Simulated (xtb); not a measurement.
# GFN1-xTB run of GeClF2 (SMILES [F][Ge]([F])[Cl])

Aim: the vertical ionisation energy of GeClF2 at GFN1-xTB, from 2 runs. 

Program for the calculation: xtb 6.7.1.

6 further runs of the same task are left out: 6 set aside as unsound or not needed.

**1. The molecule**

The species is GeClF2 (4 atoms), meant as a doublet with charge 0. As SMILES, `[F][Ge]([F])[Cl]`. Geometry: optimised at GFN2-xTB.

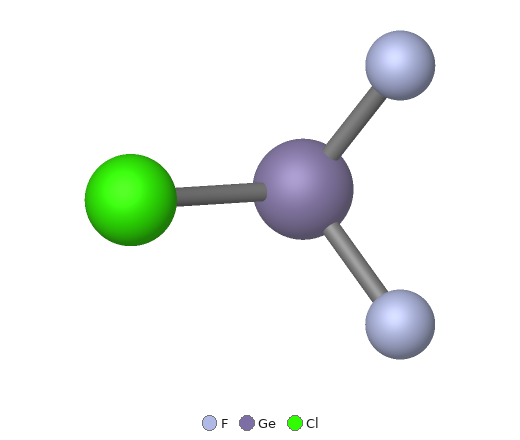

Viewed from a chosen angle; fluorine light blue, germanium purple, chlorine green.

**2. Energy and gradient at GFN1-xTB**

input.inp reads:

```
$chrg 0
$spin 1
$end
```

mol.xyz reads:

```xyz
4

F      0.98844     0.78234     1.09969
Ge    -0.39284    -0.21607     0.43761
F      0.62542    -1.54816    -0.29188
Cl    -1.16552     0.92159    -1.26572
```

Command:

```bash
xtb --json --input input.inp --gfn 1 --grad -P 1 -- mol.xyz > mol.out
```

The program printed:

```text
* xtb version 6.7.1
[...]
          :  # basis functions                  28          :
[...]
          :  # electrons                        25          :
[...]
          :  Hamiltonian                  GFN1-xTB          :
[...]
          :  net charge                          0          :
          :  unpaired electrons                  1          :
[...]
   *** convergence criteria satisfied after 11 iterations ***
[...]
         ::                     SUMMARY                     ::
         :::::::::::::::::::::::::::::::::::::::::::::::::::::
         :: total energy             -16.247495464958 Eh    ::
         :: gradient norm              0.036808710402 Eh/a0 ::
         :: HOMO-LUMO gap              5.454662636350 eV    ::
         ::.................................................::
         :: SCC energy               -16.253054904116 Eh    ::
         :: -> electrostatic           0.053328618262 Eh    ::
         :: repulsion energy           0.006526943561 Eh    ::
         :: dispersion energy         -0.000967504404 Eh    ::
         :: halogen bond corr.         0.000000000000 Eh    ::
         :: add. restraining           0.000000000000 Eh    ::
         :: total charge              -0.000000000000 e     ::
         :::::::::::::::::::::::::::::::::::::::::::::::::::::
[...]
        13        1.0000           -0.4077525             -11.0955 (HOMO)
        14                         -0.2072974              -5.6408 (LUMO)
[...]
     #   Z sym  total        # sym  WBO       # sym  WBO       # sym  WBO
 ---------------------------------------------------------------------------
     1   9 F    1.144 --     2 Ge   1.019
     2  32 Ge   3.363 --     4 Cl   1.326     1 F    1.019     3 F    1.018
     3   9 F    1.144 --     2 Ge   1.018
     4  17 Cl   1.466 --     2 Ge   1.326
 ---------------------------------------------------------------------------
[...]
          | TOTAL ENERGY              -16.247495464958 Eh   |
          | GRADIENT NORM               0.036808710402 Eh/α |
          | HOMO-LUMO GAP               5.454662636350 eV   |
           -------------------------------------------------
[...]
```

Standard error:

```text
normal termination of xtb
```

Run time: 0.021 s. Hardware: 1 thread of AMD EPYC 9R45 (Zen 5), shared host.

**3. The singlet cation: the energy at GFN1-xTB**

in.coord reads:

```
$coord angs
     0.9884400     0.7823400     1.0996900  F
    -0.3928400    -0.2160700     0.4376100  Ge
     0.6254200    -1.5481600    -0.2918800  F
    -1.1655200     0.9215900    -1.2657200  Cl
$end
```

Command:

```bash
xtb in.coord --gfn 1 -c 1 --sp --molden --cma > run.log 2> xtb.err
```

The program printed:

```text
* xtb version 6.7.1
[...]
          :  # basis functions                  28          :
[...]
          :  # electrons                        24          :
[...]
          :  Hamiltonian                  GFN1-xTB          :
[...]
          :  net charge                          1          :
          :  unpaired electrons                  0          :
[...]
   *** convergence criteria satisfied after 16 iterations ***
[...]
         ::                     SUMMARY                     ::
         :::::::::::::::::::::::::::::::::::::::::::::::::::::
         :: total energy             -15.717430574163 Eh    ::
         :: gradient norm              0.101422670104 Eh/a0 ::
         :: HOMO-LUMO gap              1.702591335819 eV    ::
         ::.................................................::
         :: SCC energy               -15.722990013320 Eh    ::
         :: -> electrostatic           0.140130657887 Eh    ::
         :: repulsion energy           0.006526943561 Eh    ::
         :: dispersion energy         -0.000967504404 Eh    ::
         :: halogen bond corr.         0.000000000000 Eh    ::
         :: add. restraining           0.000000000000 Eh    ::
         :: total charge               1.000000000000 e     ::
         :::::::::::::::::::::::::::::::::::::::::::::::::::::
[...]
        12        2.0000           -0.7171718             -19.5152 (HOMO)
        13                         -0.6546027             -17.8126 (LUMO)
[...]
     #   Z sym  total        # sym  WBO       # sym  WBO       # sym  WBO
 ---------------------------------------------------------------------------
     1   9 F    1.351 --     2 Ge   1.100     4 Cl   0.156
     2  32 Ge   3.683 --     4 Cl   1.484     1 F    1.100     3 F    1.100
     3   9 F    1.351 --     2 Ge   1.100     4 Cl   0.156
     4  17 Cl   1.796 --     2 Ge   1.484     3 F    0.156     1 F    0.156
 ---------------------------------------------------------------------------
[...]
          | TOTAL ENERGY              -15.717430574163 Eh   |
          | GRADIENT NORM               0.101422670104 Eh/α |
          | HOMO-LUMO GAP               1.702591335819 eV   |
           -------------------------------------------------
[...]
```

Standard error:

```text
normal termination of xtb
```

It took 0.017 s on 1 thread of AMD EPYC 9R45 (Zen 5), shared host.

**4. What came out**

Level: GFN1-xTB.

| quantity | value |
| --- | --- |
| doublet GeClF2: total energy | -16.24750 Eh |
| doublet GeClF2: dipole moment | 3.64 D |
| doublet GeClF2: HOMO energy (partly filled) | -11.10 eV |
| doublet GeClF2: LUMO energy | -5.64 eV |
| doublet GeClF2: dispersion energy | -2.54 kJ/mol |
| doublet GeClF2: largest force on an atom | 1.092 eV/Å |
| singlet cation: total energy | -15.71743 Eh |
| singlet cation: HOMO energy | -19.52 eV |
| singlet cation: LUMO energy | -17.81 eV |
| singlet cation: HOMO–LUMO gap | 1.70 eV |
| singlet cation: dispersion energy | -2.54 kJ/mol |
| vertical ionisation energy (to the singlet cation) | 14.424 eV |

What this shows: The vertical ionisation energy comes to 14.42 eV (1392 kJ/mol). The largest force (doublet GeClF2) is 1.09 eV/Å: the shape isn't a stationary point for this species at this level. Only the singlet of the ionised species was computed; a triplet could lie lower. No empirical shift is applied, and without it xTB methods put this difference several eV too high. Mulliken charges (singlet cation) run from -0.16 on F3 to +0.92 on Ge2.
